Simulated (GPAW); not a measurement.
# Where the electrons go in PtSb

PtSb, hexagonal, space group P6₃/mmc (No. 194), a = 3.671 Å and c = 7.319 Å. Plotted is the PBE density from GPAW (a 450 eV cutoff and 7 × 7 × 3 k-points) minus the superposed densities of free spherical atoms, in a plane that holds the shortest Pt–Sb distance. The cell and the atoms were relaxed with PBE first. Green marks more electrons than in the free atoms, pink fewer; grey discs hide the 0.65 Å about each nucleus in or near the plane.

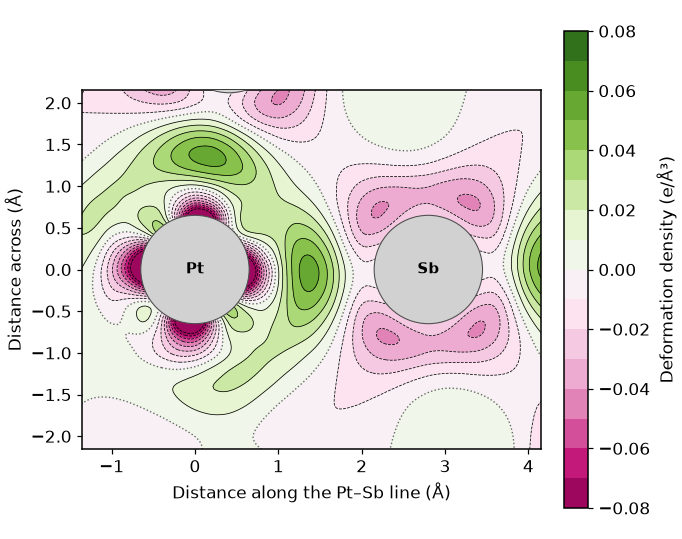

Pt and Sb are 2.80 Å apart, and the deformation density between them is highest about halfway, at 0.060 e/Å³. Summed over the region nearest to each atom, the charges are Pt −0.11 e and Sb +0.11 e (positive: electrons lost). Whether PtSb takes this structure at room conditions isn't tested here.

Unless a measurement is named, the values are calculated.

Measured cost: 21 s on 4 MPI ranks of Arm Neoverse N1, shared host (GPAW, SCF and density, PBE, SbPt, 4 atoms, k-mesh 7×7×3, cutoff 450 eV).
